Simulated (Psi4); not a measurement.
## CH₅AsSi: excited-state calculation

System: CH₅AsSi, SMILES C1[SiH2][AsH]1.
Method: TDHF/aug-cc-pVDZ, RHF (Psi4 1.11).

The geometry comes from this level: PBE0-D4/def2-TZVP.

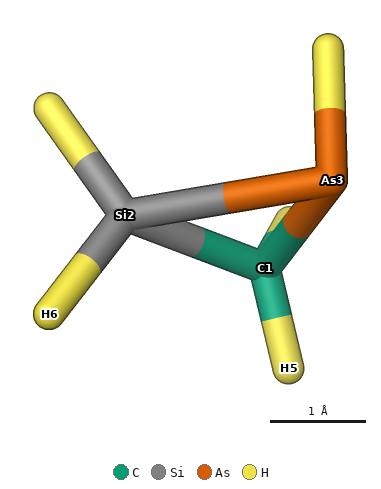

Fig. 1: The structure as given in the input (stick view, seen at a tilt; atoms are numbered from 1 in the order of the input).

Input file (calc.py)
```python
import psi4

psi4.set_memory('1600 MB')
psi4.set_num_threads(1)
psi4.set_output_file('run.log', False)

geom = psi4.geometry("""
C     -1.45565603     0.03382610    -1.08848225
Si     1.33754815     1.25307739     0.59658654
As    -1.01686163    -2.12159552     2.09230477
H     -1.26082527    -0.99021649    -2.85216364
H     -3.19495996     1.11833992    -0.98700395
H      1.09849780     3.73013040     1.87177373
H      3.85655308     0.79803134    -0.52364311
H      0.80955867    -3.92949650     0.78537018
units au
symmetry c1
""")

psi4.set_options({
    'basis': 'aug-cc-pVDZ',
    'puream': True,
    'scf_type': 'cd',
    'cholesky_tolerance': 0.001,
    'save_jk': True,
})

from psi4.driver.procrouting.response.scf_response import tdscf_excitations
result, w = psi4.energy("scf", molecule=geom, return_wfn=True)
states = tdscf_excitations(w, states=4, tda=False)
for k, s in enumerate(states, 1):
    print(f"root {k}: {s['EXCITATION ENERGY'] * 27.211386:.4f} eV  f = {s['OSCILLATOR STRENGTH (LEN)']:.4f}  {s['SYMMETRY']}")
print('E =', round(result, 9))
```

Hardware: 1 thread of Intel Xeon @ 2.60GHz (Ice Lake), 24 GiB of memory available, shared host.

Command:
```bash
python calc.py
```

What the program printed
```
h
    h
    h

    -----------------------------------------------------------------------

    Memory:     1.5 GiB
    Threads:    1
                ecpint, einsums, f̶o̶r̶t̶e̶, gauxc, gcp, g̶d̶m̶a̶, geometric, g̶p̶u̶_̶d̶f̶c̶c̶,
                i̶n̶t̶e̶g̶r̶a̶t̶o̶r̶x̶x̶, i̶p̶i̶, libefp, m̶d̶i̶, m̶p̶2̶d̶, m̶r̶c̶c̶, ooo,
                o̶p̶e̶n̶f̶e̶r̶m̶i̶o̶n̶p̶s̶i̶4̶, pcmsolver, p̶s̶i̶4̶f̶o̶c̶k̶c̶i̶, p̶s̶i̶x̶a̶s̶,
                p̶y̶e̶i̶n̶s̶u̶m̶s̶, r̶e̶s̶p̶, s̶i̶m̶i̶n̶t̶, s̶n̶s̶m̶p̶2̶,
                v̶2̶r̶d̶m̶_̶c̶a̶s̶s̶c̶f̶

   => Loading Basis Set <=

    Name: AUG-CC-PVDZ
    Role: ORBITAL
    Keyword: BASIS

         ---------------------------------------------------------
                                   SCF
                              RHF Reference
                        1 Threads,   1525 MiB Core
         ---------------------------------------------------------

  ==> Geometry <==

    Molecular point group: c1
    Full point group: C1

    Geometry (in Bohr), charge = 0, multiplicity = 1:

       Center              X                  Y                   Z               Mass
    ------------   -----------------  -----------------  -----------------  -----------------
         C           -0.997808001422     1.057338567652    -2.411408551694    12.000000000000
         SI           1.795396178578     2.276589857652    -0.726339761694    27.976926534650
         AS          -0.559013601422    -1.098083052348     0.769378468306    74.921594570000
         H           -0.802977241422     0.033295977652    -4.175089941694     1.007825032230
         H           -2.737111931422     2.141852387652    -2.309930251694     1.007825032230
         H            1.556345828578     4.753642867652     0.548847428306     1.007825032230
         H            4.314401108578     1.821543807652    -1.846569411694     1.007825032230
         H            1.267406698578    -2.905984032348    -0.537556121694     1.007825032230

  Running in c1 symmetry.

  Rotational constants: A =      0.41957  B =      0.12487  C =      0.10464 [cm^-1]
  Rotational constants: A =  12578.31936  B =   3743.55721  C =   3137.05317 [MHz]
  Nuclear repulsion =  245.567891947875665

  Charge       = 0
  Multiplicity = 1
  Electrons    = 58
  Nalpha       = 29
  Nbeta        = 29

  ==> Algorithm <==

  SCF Algorithm Type is CD.
  DIIS enabled.
  MOM disabled.
  Fractional occupation disabled.
  Guess Type is SAD.
  Energy threshold   = 1.00e-06
  Density threshold  = 1.00e-06
  Integral threshold = 1.00e-12

  ==> Primary Basis <==

  Basis Set: AUG-CC-PVDZ
    Blend: AUG-CC-PVDZ
    Number of shells: 59
    Number of basis functions: 131
    Number of Cartesian functions: 138
    Spherical Harmonics?: true
    Max angular momentum: 2

  ==> Integral Setup <==

  ==> CDJK: Cholesky-decomposed J/K Matrices <==

    J tasked:                     Yes
    K tasked:                     Yes
    wK tasked:                     No
    Integrals threads:              1
    Memory [MiB]:                1144
    Algorithm:                   Core
    Integral Cache:              NONE
    Schwarz Cutoff:             1E-12
    Cholesky tolerance:      1.00E-03
    No. Cholesky vectors:         334

  Minimum eigenvalue in the overlap matrix is 3.7579231051E-04.
  Reciprocal condition number of the overlap matrix is 3.5561038038E-05.
    Using symmetric orthogonalization.

  ==> Pre-Iterations <==

  SCF Guess: Superposition of Atomic Densities via on-the-fly atomic UHF (no occupation information).

   -------------------------
    Irrep   Nso     Nmo
   -------------------------
     A        131     131
   -------------------------
    Total     131     131
   -------------------------

  ==> Iterations <==

                        Total Energy        Delta E     RMS |[F,P]|

   @RHF iter SAD: -2559.86378116720107   -2.55986e+03   0.00000e+00
   @RHF iter   1: -2563.29887702493852   -3.43510e+00   8.39803e-03 ADIIS/DIIS
   @RHF iter   2: -2563.74768076773444   -4.48804e-01   3.56001e-03 ADIIS/DIIS
   @RHF iter   3: -2563.84379881367158   -9.61180e-02   3.60484e-04 ADIIS/DIIS
   @RHF iter   4: -2563.84618437219387   -2.38556e-03   1.09124e-04 ADIIS/DIIS
   @RHF iter   5: -2563.84650777295064   -3.23401e-04   3.57270e-05 DIIS
   @RHF iter   6: -2563.84654872685496   -4.09539e-05   1.33588e-05 DIIS
   @RHF iter   7: -2563.84655480608353   -6.07923e-06   4.91666e-06 DIIS
   @RHF iter   8: -2563.84655563958358   -8.33500e-07   1.37029e-06 DIIS
   @RHF iter   9: -2563.84655571766325   -7.80797e-08   4.01020e-07 DIIS
  Energy and wave function converged.

  ==> Post-Iterations <==

    Orbital Energies [Eh]
    ---------------------

    Doubly Occupied:

       1A   -432.611226     2A    -68.799567     3A    -56.330390
       4A    -50.177006     5A    -50.176766     6A    -50.176488
       7A    -11.239351     8A     -8.028074     9A     -6.147199
      10A     -5.882411    11A     -5.879623    12A     -5.879400
      13A     -4.254015    14A     -4.252968    15A     -4.252874
      16A     -2.108795    17A     -2.107535    18A     -2.106885
      19A     -2.103279    20A     -2.102645    21A     -0.973792
      22A     -0.764112    23A     -0.680660    24A     -0.594700
      25A     -0.521292    26A     -0.492727    27A     -0.431039
      28A     -0.363088    29A     -0.330970

    Virtual:

      30A      0.036044    31A      0.043760    32A      0.045292
      33A      0.050497    34A      0.068491    35A      0.076871
      36A      0.082357    37A      0.091671    38A      0.100749
      39A      0.110257    40A      0.117754    41A      0.136521
      42A      0.139954    43A      0.151273    44A      0.162916
      45A      0.165100    46A      0.178220    47A      0.179603
      48A      0.198648    49A      0.208427    50A      0.232983
      51A      0.236200    52A      0.240842    53A      0.281047
      54A      0.304375    55A      0.312704    56A      0.349490
      57A      0.364111    58A      0.386006    59A      0.394446
      60A      0.397751    61A      0.405396    62A      0.415499
      63A      0.431173    64A      0.435855    65A      0.442068
      66A      0.456792    67A      0.468966    68A      0.476446
      69A      0.486962    70A      0.502888    71A      0.517225
      72A      0.522027    73A      0.542500    74A      0.553667
      75A      0.580420    76A      0.597335    77A      0.601133
      78A      0.614401    79A      0.625579    80A      0.634119
      81A      0.670783    82A      0.677198    83A      0.678523
      84A      0.724686    85A      0.758369    86A      0.783138
      87A      0.799404    88A      0.825348    89A      0.882688
      90A      0.886540    91A      0.915726    92A      0.951414
      93A      0.954570    94A      0.984834    95A      1.016590
      96A      1.029567    97A      1.040079    98A      1.043453
      99A      1.059549   100A      1.110971   101A      1.164875
     102A      1.179648   103A      1.232686   104A      1.282403
     105A      1.328249   106A      1.388997   107A      1.409707
     108A      1.457179   109A      1.500881   110A      1.736331
     111A      1.772909   112A      1.833536   113A      1.878272
     114A      1.902159   115A      1.935411   116A      1.955108
     117A      1.977692   118A      1.991712   119A      2.063597
     120A      2.123423   121A      2.151299   122A      2.197021
     123A      2.214386   124A      2.249766   125A      2.278238
     126A      2.307738   127A      2.342048   128A      2.419107
     129A      2.568782   130A      2.876358   131A      2.957572

    Final Occupation by Irrep:
              A
    DOCC [    29 ]
    NA   [    29 ]
    NB   [    29 ]

  @RHF Final Energy: -2563.84655571766325

   => Energetics <=

    Nuclear Repulsion Energy =            245.5678919478756654
    One-Electron Energy =               -4059.2913963990972661
    Two-Electron Energy =                1249.8769487335584927
    Total Energy =                      -2563.8465557176632501

Computation Completed

Properties will be evaluated at   0.000000,   0.000000,   0.000000 [a0]

Properties computed using the SCF density matrix

 Multipole Moments:

 ------------------------------------------------------------------------------------
     Multipole            Electronic (a.u.)      Nuclear  (a.u.)        Total (a.u.)
 ------------------------------------------------------------------------------------

 L = 1.  Multiply by 2.5417464519 to convert [e a0] to [Debye]
 Dipole X            :         -4.1069942            4.2993141            0.1923199
 Dipole Y            :         -7.5242782            7.8238997            0.2996215
 Dipole Z            :          7.1991490           -7.5680168           -0.3688678
 Magnitude           :                                                    0.5126630

 ------------------------------------------------------------------------------------

	total time  =         23 seconds =       0.38 minutes

******************************************************************************************
**********                               WARNING                                **********
**********       The names of excited state variables changed between 1.5       **********
**********     and 1.6. For a quick solution, remove the symmetry specifier     **********
**********   from the variable name. For full details, see 'Notes on Psivars'   **********
**********                        in the documentation.                         **********
******************************************************************************************

         ---------------------------------------------------------
                         TDSCF excitation energies
         ---------------------------------------------------------

  ==> Options <==

     Residual threshold  : 1.0000e-04
     Initial guess       : denominators
     Reference           : RHF
     Solver type         : RPA (Hamiltonian)

  ==> Requested Excitations <==

      4 singlet states with A symmetry

  ==> Seeking the lowest 4 singlet states with A symmetry

                        Generalized Hamiltonian Solver

  ==> Options <==

    Max number of iterations        = 60
    Eigenvector tolerance           = 1.0000e-04
    Max number of expansion vectors = 800

  => Iterations <=
                              Max[D[value]]     Max[|R|]   # vectors
  HamiltonianSolver iter   1:   2.69909e-01  1.58651e-01     16
  HamiltonianSolver iter   2:   2.74534e-02  7.36856e-02     24
  HamiltonianSolver iter   3:   4.65548e-03  5.03070e-02     32
  HamiltonianSolver iter   4:   4.12371e-03  5.99707e-02     40
  HamiltonianSolver iter   5:   6.48850e-03  6.96038e-02     48
  HamiltonianSolver iter   6:   3.48077e-03  4.83618e-02     56
  HamiltonianSolver iter   7:   9.84591e-04  2.51071e-02     64
  HamiltonianSolver iter   8:   2.25734e-04  1.58690e-02     72
  HamiltonianSolver iter   9:   8.06229e-05  1.00690e-02     78
  HamiltonianSolver iter  10:   1.36652e-05  4.03964e-03     84
  HamiltonianSolver iter  11:   1.18960e-06  1.27810e-03     86
  HamiltonianSolver iter  12:   9.23640e-08  3.61891e-04     88
  HamiltonianSolver iter  13:   8.84409e-09  1.06775e-04     90
  HamiltonianSolver iter  14:   8.68654e-10  5.25503e-05     92      Converged

******************************************************************************************
**********                               WARNING                                **********
**********  Length-gauge rotatory strengths are **NOT** gauge-origin invariant  **********
******************************************************************************************

                                    Excitation Energy         Total Energy        Oscillator Strength             Rotatory Strength
     #   Sym: GS->ES (Trans)        au              eV              au          au (length)    au (velocity)    au (length)    au (velocity)
    ---- -------------------- --------------- --------------- --------------- --------------- --------------- --------------- ---------------
     1        A->A (1 A)       0.20716         5.63710        -2563.63940      0.0021          0.0022         -0.0028         -0.0026
     2        A->A (1 A)       0.22190         6.03827        -2563.62465      0.2187          0.2172          0.1133          0.1140
     3        A->A (1 A)       0.22745         6.18914        -2563.61911      0.0400          0.0410         -0.0249         -0.0251
     4        A->A (1 A)       0.24040         6.54156        -2563.60616      0.0690          0.0693         -0.0043         -0.0076

Contributing excitations and de-excitations
Only contributions with abs(coeff) > 1.00e-01 will be printed:

Excited State    1 (1 A):   0.20716 au   219.94 nm f = 0.0021
  Sums of squares: Xssq =  1.001972e+00; Yssq =  1.972071e-03; Xssq - Yssq =  1.000000e+00
     29a  ->  30a     0.378700 (14.341%)
     29a  ->  31a     0.275802 ( 7.607%)
     29a  ->  32a     0.383776 (14.728%)
     29a  ->  34a    -0.272076 ( 7.403%)
     29a  ->  35a     0.353009 (12.462%)
     29a  ->  37a    -0.304962 ( 9.300%)
     29a  ->  38a    -0.120842 ( 1.460%)
     29a  ->  39a    -0.239717 ( 5.746%)
     29a  ->  42a    -0.167812 ( 2.816%)
     29a  ->  43a    -0.220762 ( 4.874%)
     29a  ->  44a    -0.291426 ( 8.493%)
     29a  ->  45a     0.176613 ( 3.119%)
     29a  ->  48a     0.163224 ( 2.664%)

Excited State    2 (1 A):   0.22190 au   205.33 nm f = 0.2187
  Sums of squares: Xssq =  1.005117e+00; Yssq =  5.116639e-03; Xssq - Yssq =  1.000000e+00
     28a  ->  30a    -0.168544 ( 2.841%)
     28a  ->  31a    -0.231255 ( 5.348%)
     28a  ->  32a    -0.126387 ( 1.597%)
     28a  ->  37a     0.101847 ( 1.037%)
     28a  ->  39a     0.111466 ( 1.242%)
     28a  ->  41a     0.104649 ( 1.095%)
     28a  ->  42a     0.136777 ( 1.871%)
     28a  ->  43a     0.122289 ( 1.495%)
     28a  ->  44a     0.129008 ( 1.664%)
     29a  ->  30a    -0.209730 ( 4.399%)
     29a  ->  31a    -0.245272 ( 6.016%)
     29a  ->  32a     0.453125 (20.532%)
     29a  ->  33a     0.100072 ( 1.001%)
     29a  ->  34a     0.359691 (12.938%)
     29a  ->  37a    -0.246955 ( 6.099%)
     29a  ->  38a    -0.120414 ( 1.450%)
     29a  ->  39a     0.191078 ( 3.651%)
     29a  ->  41a     0.372040 (13.841%)

Excited State    3 (1 A):   0.22745 au   200.33 nm f = 0.0400
  Sums of squares: Xssq =  1.001455e+00; Yssq =  1.454784e-03; Xssq - Yssq =  1.000000e+00
     29a  ->  30a     0.317115 (10.056%)
     29a  ->  31a    -0.740612 (54.851%)
     29a  ->  32a     0.168647 ( 2.844%)
     29a  ->  34a    -0.286711 ( 8.220%)
     29a  ->  37a     0.128041 ( 1.639%)
     29a  ->  41a     0.116903 ( 1.367%)
     29a  ->  43a     0.238193 ( 5.674%)
     29a  ->  44a    -0.141512 ( 2.003%)
     29a  ->  45a     0.182019 ( 3.313%)
     29a  ->  47a     0.151948 ( 2.309%)

Excited State    4 (1 A):   0.24040 au   189.53 nm f = 0.0690
  Sums of squares: Xssq =  1.002808e+00; Yssq =  2.807874e-03; Xssq - Yssq =  1.000000e+00
     28a  ->  30a     0.365566 (13.364%)
     28a  ->  31a     0.401121 (16.090%)
     28a  ->  32a    -0.160474 ( 2.575%)
     28a  ->  34a    -0.438292 (19.210%)
     28a  ->  37a     0.109366 ( 1.196%)
     28a  ->  39a    -0.314559 ( 9.895%)
     28a  ->  40a    -0.116156 ( 1.349%)
     28a  ->  41a    -0.402717 (16.218%)
     29a  ->  30a    -0.191223 ( 3.657%)
     29a  ->  32a     0.163146 ( 2.662%)
     29a  ->  34a     0.115556 ( 1.335%)

******************************************************************************************
**********                               WARNING                                **********
**********       The names of excited state variables changed between 1.5       **********
**********     and 1.6. For a quick solution, remove the symmetry specifier     **********
**********   from the variable name. For full details, see 'Notes on Psivars'   **********
**********                        in the documentation.                         **********
******************************************************************************************
```

Standard output
```
root 1: 5.6371 eV  f = 0.0021  A
root 2: 6.0383 eV  f = 0.2187  A
root 3: 6.1891 eV  f = 0.0400  A
root 4: 6.5416 eV  f = 0.0690  A
E = -2563.846555718
```

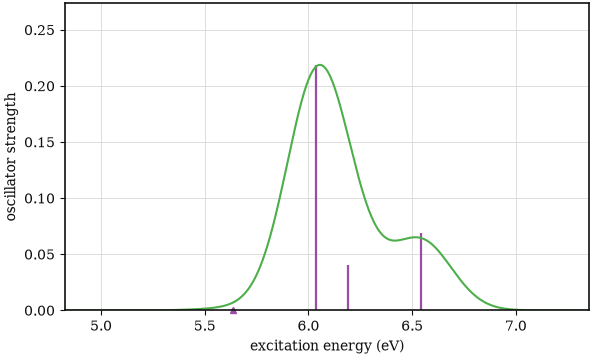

Fig. 2: Computed excitations as sticks (degenerate states added up, dark ones marked on the axis), with a Gaussian envelope of 0.35 eV full width at half maximum, scaled to the tallest. Of the 4 states the lowest lies at 5.64 eV (f = 0.002); the strongest line is at 6.04 eV, or 205 nm (f = 0.219).

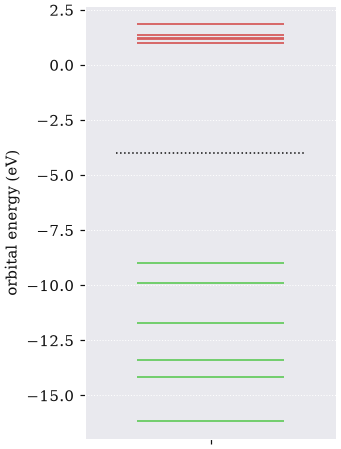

Fig. 3: Orbital energies near the frontier; the dotted line parts filled from empty levels, and levels within 0.02 eV of each other stand side by side. Highest filled −9.01 eV, lowest empty 0.98 eV, 9.99 eV apart.

Key numbers

| quantity | value |
| --- | --- |
| outcome | converged |
| total energy | −2563.846556 hartree |
| basis functions | 131 |
| HOMO | −9.01 eV |
| LUMO | 0.98 eV |
| dipole moment | 1.30 D |
| lowest excitation | 5.64 eV |
| wall time | 29 s |
| peak memory | 0.52 GiB |
